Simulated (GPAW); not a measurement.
# 1T-FeBrI monolayer: simulated STM images

Aim: Tersoff-Hamann images of 1T-FeBrI monolayer at several biases.

Program: GPAW 26.7.0. Level of theory: GPAW, PAW setups; layer in a repeated cell with vacuum, relaxation of atoms and in-plane cell, in the first sound run; inputs show where later runs differ. Results are calculated unless marked as measured.

### Step 1. Set-up

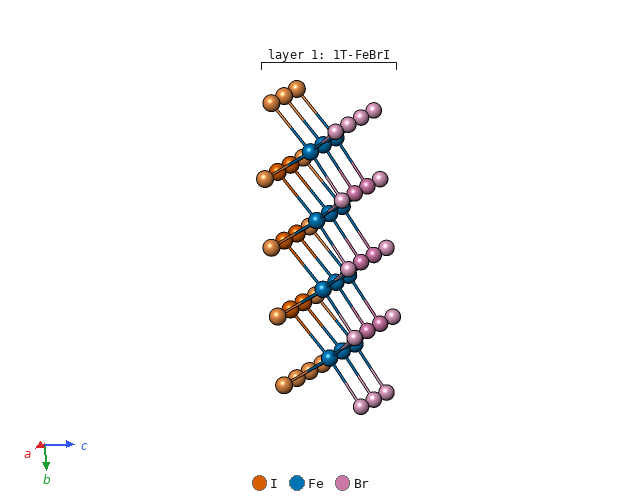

The starting structure, seen from the side, with the c axis across the page (iodine orange, iron blue, bromine pink). 2×3×1 cells are drawn. Some periodic images of atoms are drawn too.

The cell holds 3 atoms: 1 I, 1 Fe and 1 Br. Cell: a = 3.576 Å, b = 3.576 Å, c = 19.047 Å, α = 90.0°, β = 90.0°, γ = 120.0°. Vacuum lies along c.

Coordinates:

```
I Fe Br
1.0
     3.57591    0.00000    0.00000
    -1.78796    3.09683    0.00000
     0.00000    0.00000   19.04680
I Fe Br
1 1 1
Cartesian
  1.7880 1.0323 8.0000
  0.0000 0.0000 9.6836
  0.0000 2.0646 11.0468
```

### Step 2. Relaxation

Forces are removed first; all later runs use this geometry.

File run.py:

```python
import json
import numpy as np
from ase import Atoms
from ase.filters import FrechetCellFilter
from ase.optimize import BFGS
from gpaw import GPAW, PW

slab = Atoms(
    ['I', 'Fe', 'Br'],
    positions=[
        [1.78796, 1.03228, 8.00000],
        [0.00000, 0.00000, 9.68360],
        [-0.00000, 2.06455, 11.04679]],
    cell=[[3.57591, 0.0, 0.0], [-1.78796, 3.09683, 0.0], [0.0, 0.0, 19.0468]],
    pbc=[True, True, True],
    magmoms=[0.0, 4.0, 0.0])

slab.calc = GPAW(mode=PW(600), xc='PBE', kpts={'size': (9, 9, 1), 'gamma': True},
                 occupations={'name': 'fermi-dirac', 'width': 0.05}, nbands='160%',
                 convergence={'density': 1e-05}, maxiter=200,
                 symmetry={'tolerance': 1e-3}, txt='slab.txt')
result = {}
# The in-plane cell is free; stress needs a cell that repeats along all three vectors
path = []
opt = BFGS(FrechetCellFilter(slab, mask=[1, 1, 0, 0, 0, 1]), maxstep=0.2)
opt.attach(lambda: path.append((slab.get_potential_energy(), slab.positions.tolist(), slab.get_forces().tolist())))
result['relaxed'] = bool(opt.run(fmax=0.02, steps=45))
result['path'] = path
result['cell'] = slab.cell.tolist()
print('in-plane lattice', slab.cell.cellpar().round(4)[[0, 1, 5]])
energy = slab.get_potential_energy()
fermi = slab.calc.get_fermi_level()
v = slab.calc.get_electrostatic_potential().mean((0, 1)) - fermi
n = slab.calc.get_pseudo_density().mean((0, 1))
L = slab.cell[2, 2]
z = np.arange(len(v)) * L / len(v)
low, high = slab.positions[:, 2].min(), slab.positions[:, 2].max()
below, above = np.interp([low - 5.8, high + 5.8], z, v)
slopes = [np.interp(x, z, np.gradient(v, z)) for x in (low - 5.8, high + 5.8)]
eps = np.array([[slab.calc.get_eigenvalues(k, s) for k in range(len(slab.calc.get_ibz_k_points()))]
                for s in range(slab.calc.get_number_of_spins())]) - fermi
top, bottom = eps[eps < 0].max(), eps[eps > 0].min()
dipole = slab.get_dipole_moment()[2]
print(f'energy {energy:.4f} eV, Fermi level {fermi:.4f} eV, dipole {dipole:.5f} e A')
print(f'potential 5.8 A off the faces, from the Fermi level: lower {below:.4f} eV, upper {above:.4f} eV')
print(f'slope of the potential there: lower {slopes[0]:.5f}, upper {slopes[1]:.5f} eV/A')
print(f'nearest levels on the mesh: {top:.4f} and {bottom:.4f} eV')
print('magnetic moment', round(slab.get_magnetic_moment(), 3))
result.update(energy=energy, fermi=fermi, dipole=dipole, below=below, above=above, slopes=slopes, edges=[top, bottom],
              z=z.tolist(), v=v.tolist(), n=n.tolist(), positions=slab.positions.tolist(),
              forces=slab.get_forces(apply_constraint=False).tolist(), moments=slab.get_magnetic_moments().tolist())
json.dump(result, open('result.json', 'w'))
```

Run with:

```
OMP_NUM_THREADS=1 OPENBLAS_NUM_THREADS=1 python run.py
```

The log of the run:

```text
Step          Energy          fmax
BFGS:    0      -12.390288        1.835694
BFGS:    1      -12.522223        1.555887
BFGS:    2      -12.833942        0.400931
BFGS:    3      -12.846652        0.254164
BFGS:    4      -12.852064        0.305190
BFGS:    5      -12.861278        0.326980
BFGS:    6      -12.873851        0.271632
BFGS:    7      -12.883333        0.133934
BFGS:    8      -12.885948        0.036575
BFGS:    9      -12.886104        0.010055
in-plane lattice [  3.9018   3.9018 120.0001]
energy -12.8744 eV, Fermi level -1.8835 eV, dipole -0.03751 e A
potential 5.8 A off the faces, from the Fermi level: lower 4.9853 eV, upper 5.1028 eV
slope of the potential there: lower -0.02700, upper -0.02701 eV/A
nearest levels on the mesh: -0.0448 and 0.0029 eV
magnetic moment 4.0
```

Run time: 12 min. Hardware: 1 thread of AMD EPYC 7R32 (Zen 2), shared host; peak memory 0.52 GiB.

This step gave:

```yaml
dipole_along_the_normal: -0.03751 e·Å
levels_nearest_the_fermi_level_on_the_mesh: -0.04484, 0.002853 eV from the Fermi level
site_moments: 0.1465, 3.347, 0.1255 μB
sum_of_the_site_moments: 3.619 μB
```

The electrostatic potential energy of an electron (without an applied field's), less the Fermi level, planar mean by z:

| z (Å) | electrostatic potential energy of an electron (without an applied field's), less the Fermi level, planar mean (eV) |
| --- | --- |
| 0 | 5.04 |
| 2 | 4.99 |
| 4 | 4.94 |
| 6 | 4.72 |
| 8 | -17.0 |
| 10 | -5.73 |
| 12 | 2.88 |
| 14 | 5.18 |
| 16 | 5.13 |
| 18 | 5.07 |

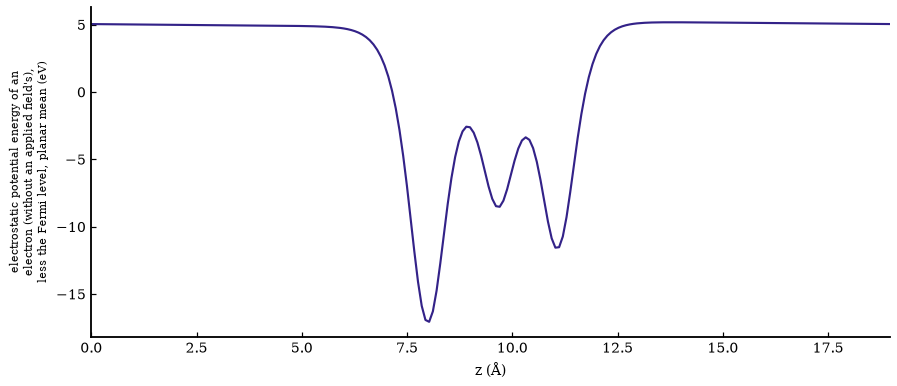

Electrostatic potential energy of an electron (without an applied field's), less the Fermi level, planar mean, plotted against z.

The pseudo valence density, planar mean oscillates, so the rows of the table below give means over windows of 2 Å about each position, cut where the curve ends. Its maxima inside the range that stand out by 2 % of the span (Å: e/Å³): 7.6: 0.282, 8.5: 0.333, 9.7: 0.647, 10.6: 0.354. Its minima: 7.9: 0.145, 9.0: 0.278, 10.2: 0.328.

The pseudo valence density, planar mean by z; means over each step:

| z (Å) | pseudo valence density, planar mean (e/Å³) |
| --- | --- |
| 2 | 0 |
| 4 | 7.3e-5 |
| 6 | 0.0260 |
| 8 | 0.248 |
| 10 | 0.409 |
| 12 | 0.150 |
| 14 | 9.2e-4 |
| 16 | 1.9e-6 |

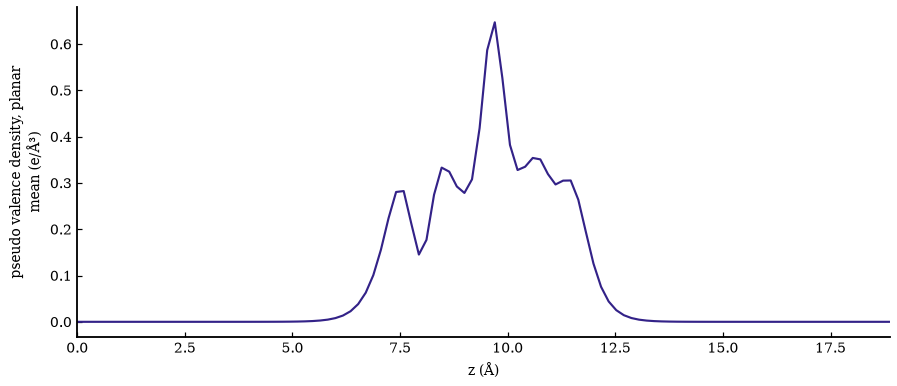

Pseudo valence density, planar mean against z.

Site moment by atom:

| atom | site moment (μB) |
| --- | --- |
| I1 | 0.15 |
| Fe2 | 3.35 |
| Br3 | 0.13 |

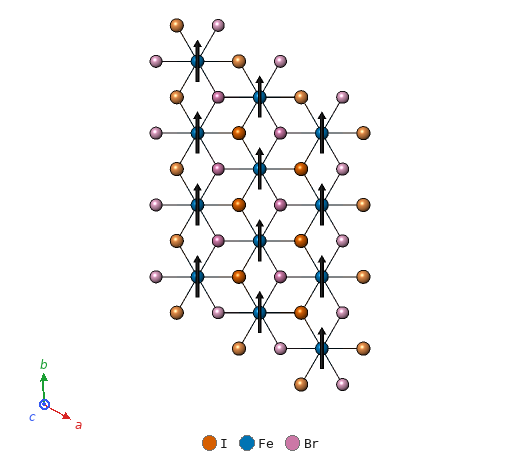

Site moment as arrows, the longest 3.35 μB. Up and down stand for the sign. Arrows give size and sign along the axis of quantisation, drawn up and down the page. 2×3×1 cells are drawn. Some periodic images of atoms are drawn too.

The relaxation lowered the energy of the cell by 0.493 eV (energies extrapolated to zero smearing; the optimiser's log prints free energies). The largest force left on a free atom is 0.010 eV/Å.

### Step 3. Plane waves, PBE

With the geometry fixed, the planar mean of the potential gives the vacuum level on each side.

This step: GPAW, PAW setups; slab in vacuum (GPAW 26.7.0).

The cell differs from the one that the last finished run ended in (c 19.047 → 19.096 Å).

File run.py:

```python
import json
import numpy as np
from ase import Atoms
from ase.dft.stm import STM
from gpaw import GPAW, PW

slab = Atoms(
    ['I', 'Fe', 'Br'],
    positions=[
        [1.95089, 1.12635, 8.00000],
        [0.00000, 0.00000, 9.67422],
        [0.00000, 2.25268, 11.09562]],
    cell=[[3.90176, 0.0, 0.0], [-1.95089, 3.37903, 0.0], [0.0, 0.0, 19.0956]],
    pbc=[True, True, False],
    magmoms=[0.0, 4.0, 0.0])

slab.calc = GPAW(mode=PW(400), xc='PBE', kpts={'size': (9, 9, 1), 'gamma': True},
                 occupations={'name': 'fermi-dirac', 'width': 0.05}, nbands='160%',
                 convergence={'density': 1e-05}, maxiter=200,
                 poissonsolver={'dipolelayer': 'xy'},
                 symmetry={'tolerance': 1e-3}, txt='slab.txt')
result = {}
energy = slab.get_potential_energy()
fermi = slab.calc.get_fermi_level()
v = slab.calc.get_electrostatic_potential().mean((0, 1)) - fermi
n = slab.calc.get_pseudo_density().mean((0, 1))
L = slab.cell[2, 2]
z = np.arange(len(v)) * L / len(v)
low, high = slab.positions[:, 2].min(), slab.positions[:, 2].max()
below, above = np.interp([low - 5.8, high + 5.8], z, v)
slopes = [np.interp(x, z, np.gradient(v, z)) for x in (low - 5.8, high + 5.8)]
eps = np.array([[slab.calc.get_eigenvalues(k, s) for k in range(len(slab.calc.get_ibz_k_points()))]
                for s in range(slab.calc.get_number_of_spins())]) - fermi
top, bottom = eps[eps < 0].max(), eps[eps > 0].min()
dipole = slab.get_dipole_moment()[2]
print(f'energy {energy:.4f} eV, Fermi level {fermi:.4f} eV, dipole {dipole:.5f} e A')
print(f'potential 5.8 A off the faces, from the Fermi level: lower {below:.4f} eV, upper {above:.4f} eV')
print(f'slope of the potential there: lower {slopes[0]:.5f}, upper {slopes[1]:.5f} eV/A')
print(f'nearest levels on the mesh: {top:.4f} and {bottom:.4f} eV')
print('magnetic moment', round(slab.get_magnetic_moment(), 3))
result.update(energy=energy, fermi=fermi, dipole=dipole, below=below, above=above, slopes=slopes, edges=[top, bottom],
              z=z.tolist(), v=v.tolist(), n=n.tolist(), positions=slab.positions.tolist(),
              forces=slab.get_forces(apply_constraint=False).tolist(), moments=slab.get_magnetic_moments().tolist())

# Images need the states of the whole zone, up to time reversal
slab.calc = slab.calc.fixed_density(symmetry={'point_group': False}, txt='states.txt', nbands='250%',
                                    convergence={'bands': 'CBM+1.8'})
stm = STM(slab)
result['stm'] = []
for bias in [-2.0, -1.0, 1.5]:
    height = high + 3.5
    current = stm.get_averaged_current(bias, height)
    x, y, h = stm.scan(bias, current)
    i, f = divmod(height / L * stm.ldos.shape[2], 1)
    I = abs((1 - f) * stm.ldos[:, :, int(i)] + f * stm.ldos[:, :, int(i) + 1])
    print(f'bias {bias} V: mean current at 3.5 A {current:.4e}, corrugation {np.ptp(h):.4f} A')
    result['stm'].append(dict(bias=bias, current=current, h=(h - high).tolist(), I=I.tolist()))
json.dump(result, open('result.json', 'w'))
```

The log of the run:

```text
energy -12.7554 eV, Fermi level -1.8916 eV, dipole -0.02773 e A
potential 5.8 A off the faces, from the Fermi level: lower 4.8559 eV, upper 5.2351 eV
slope of the potential there: lower -0.00002, upper 0.00002 eV/A
nearest levels on the mesh: -0.0450 and 0.0031 eV
magnetic moment 4.0
bias -2.0 V: mean current at 3.5 A 9.1601e-06, corrugation 0.3850 A
bias -1.0 V: mean current at 3.5 A 2.1227e-06, corrugation 0.2699 A
bias 1.5 V: mean current at 3.5 A 1.8338e-05, corrugation 0.2750 A
```

It took 2.7 min on 1 thread; peak memory 0.53 GiB.

This step gave:

- dipole along the normal: -0.02773 e·Å
- levels nearest the Fermi level on the mesh: -0.04505, 0.003149 eV from the Fermi level
- upper work function: 5.235 eV
- lower work function: 4.856 eV
- site moments: 0.1458, 3.345, 0.1254 μB
- corrugation -2: 0.3850 Å
- corrugation -1: 0.2699 Å
- corrugation 1.5: 0.2750 Å
- sum of the site moments: 3.617 μB

Table of electrostatic potential energy of an electron (without an applied field's), less the Fermi level, planar mean by z:

| z (Å) | electrostatic potential energy of an electron (without an applied field's), less the Fermi level, planar mean (eV) |
| --- | --- |
| 0 | 5.05 |
| 1 | 4.86 |
| 2 | 4.86 |
| 3 | 4.86 |
| 4 | 4.86 |
| 5 | 4.85 |
| 6 | 4.69 |
| 7 | 1.79 |
| 8 | -17.0 |
| 9 | -2.64 |
| 10 | -5.90 |
| 11 | -11.3 |
| 12 | 2.78 |
| 13 | 5.13 |
| 14 | 5.23 |
| 15 | 5.23 |
| 16 | 5.24 |
| 17 | 5.24 |
| 18 | 5.24 |

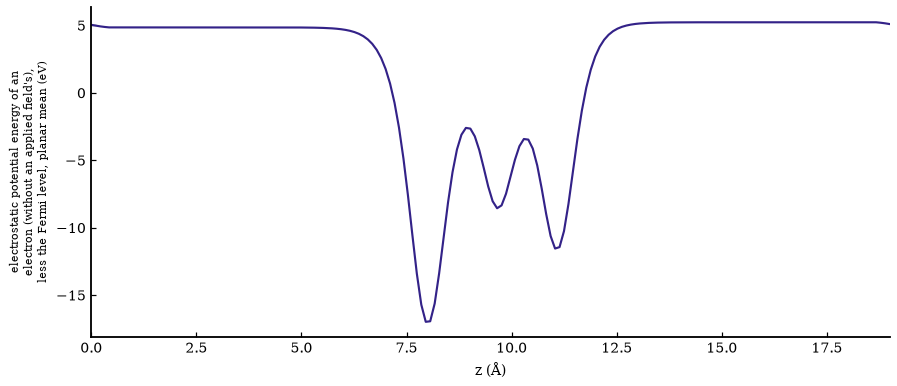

Electrostatic potential energy of an electron (without an applied field's), less the Fermi level, planar mean against z.

The pseudo valence density, planar mean oscillates, so the rows of the table below give means over windows of 2 Å about each position, cut where the curve ends. Its maxima inside the range that stand out by 2 % of the span (Å: e/Å³): 7.4: 0.282, 8.5: 0.334, 9.8: 0.629, 10.6: 0.355. Its minima: 8.1: 0.153, 8.9: 0.282, 10.4: 0.333.

The pseudo valence density, planar mean by z; means over each step:

| z (Å) | pseudo valence density, planar mean (e/Å³) |
| --- | --- |
| 2 | 0 |
| 4 | 7.3e-5 |
| 6 | 0.0249 |
| 8 | 0.247 |
| 10 | 0.409 |
| 12 | 0.152 |
| 14 | 9.6e-4 |
| 16 | 2.0e-6 |

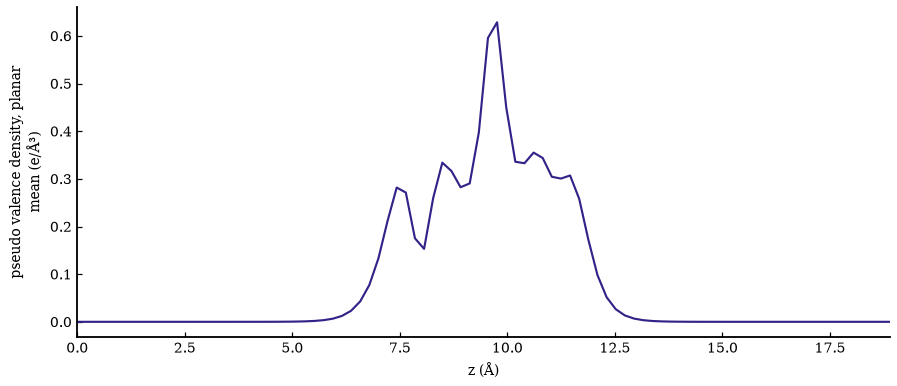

Pseudo valence density, planar mean, plotted against z.

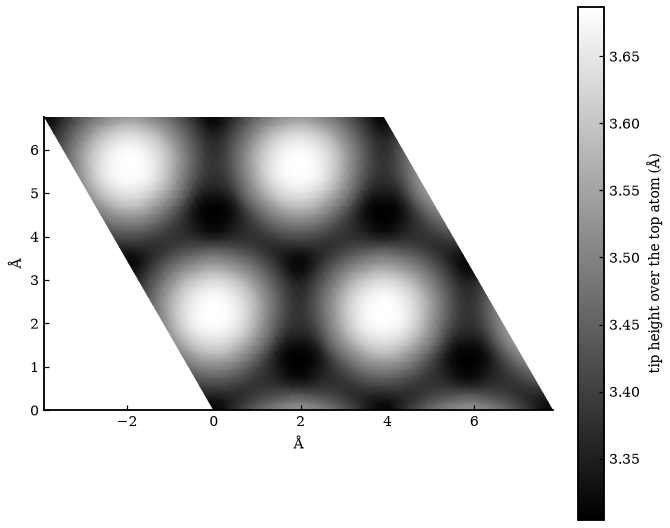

Tip height over the top atom over a1 and a2. Sample bias -2 V, constant current at the mean current 3.5 Å over the top atom. The cell is repeated, with its origin at the lower left corner.

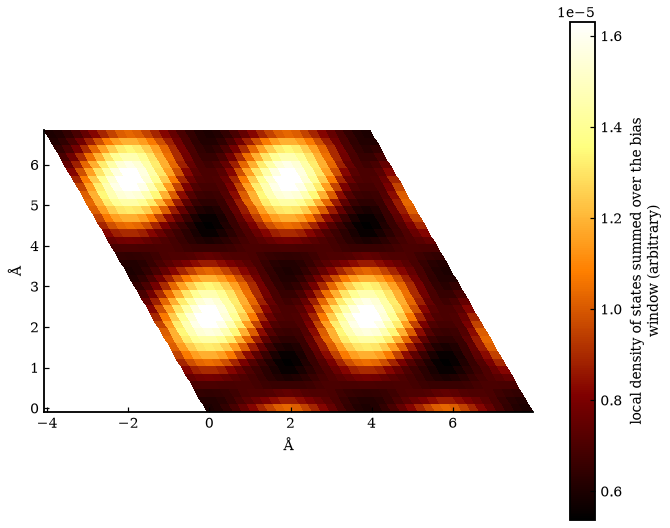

Local density of states summed over the bias window over a1 and a2. Sample bias -2 V, constant height 3.5 Å over the top atom. The cell is repeated, with its origin at the lower left corner.

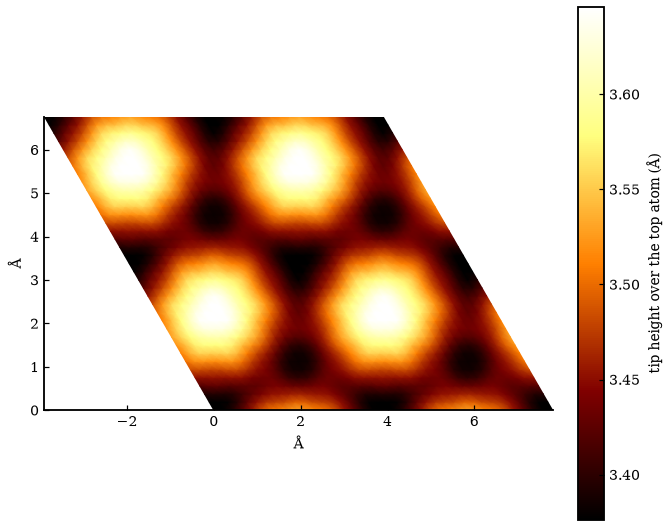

Tip height over the top atom over a1 and a2. Sample bias -1 V, constant current at the mean current 3.5 Å over the top atom. The cell is repeated, with its origin at the lower left corner.

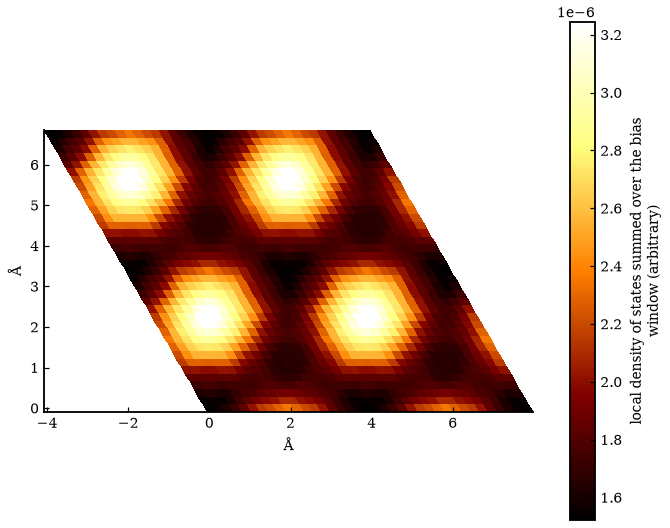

Local density of states summed over the bias window over a1 and a2. Sample bias -1 V, constant height 3.5 Å over the top atom. The cell is repeated, with its origin at the lower left corner.

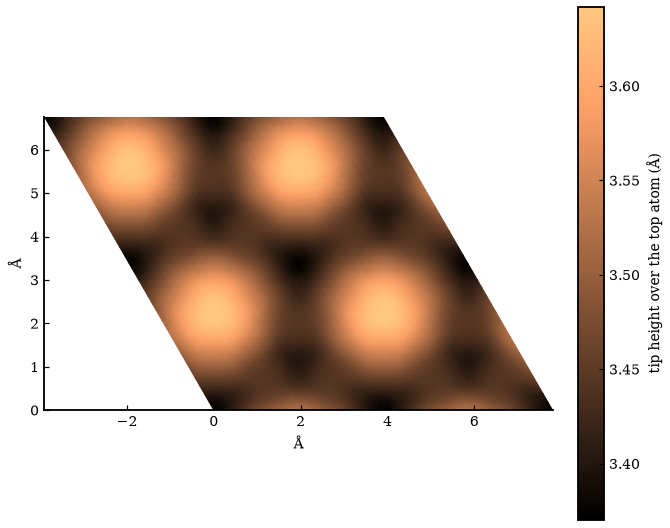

Tip height over the top atom over a1 and a2. Sample bias 1.5 V, constant current at the mean current 3.5 Å over the top atom. The cell is repeated, with its origin at the lower left corner.

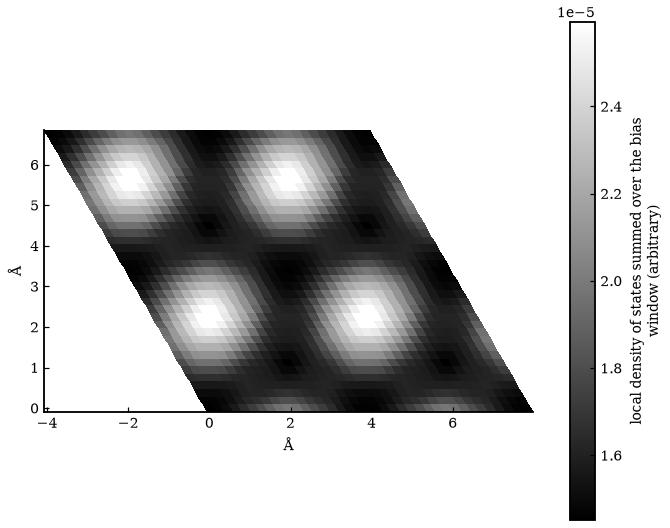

Local density of states summed over the bias window over a1 and a2. Sample bias 1.5 V, constant height 3.5 Å over the top atom. The cell is repeated, with its origin at the lower left corner.

The potential is flat to 1.8e-5 eV/Å where it is read, so the vacuum is wide enough.

### Step 4. Results

```yaml
work_function_upper_and_lower_face: 5.235 and 4.856 eV
dipole_along_the_normal: -0.0277 e Å
corrugation_at_minus_2_v: 0.385 Å
corrugation_at_minus_1_v: 0.270 Å
corrugation_at_1p5_v: 0.275 Å
```

In words: The corrugation at constant current is largest at -2 V, where the tip height varies by 0.38 Å over the cell. Negative sample bias images filled states, positive bias empty ones. The two faces differ by 0.38 eV, the step that the slab's dipole makes (e p/(ε0 A) gives 0.38 eV), so the dipole layer is needed. The images are of Tersoff-Hamann type: an s-wave tip, no tip-sample forces, heights closer than in a microscope. The starting lattice was a guess from atomic radii; the relaxation moved it by 9 %. The relaxation of atoms and cell ran in a fully periodic cell without the dipole layer, so the atoms of this polar layer felt a small spurious field. One magnetic start was tried; another order may lie lower. The layer's cell and atoms come from the relaxation; spin-orbit coupling and temperature are left out.

[Logs are printed without paths, hosts, clocks, repeated set-up lines and the standing remarks that a program may print on its own settings, such as how far it seeks lower states.]

[Hosts, paths, dates, database ids (printed as entryN), source tags and the programs' standing remarks are cut or masked in the printed files.]
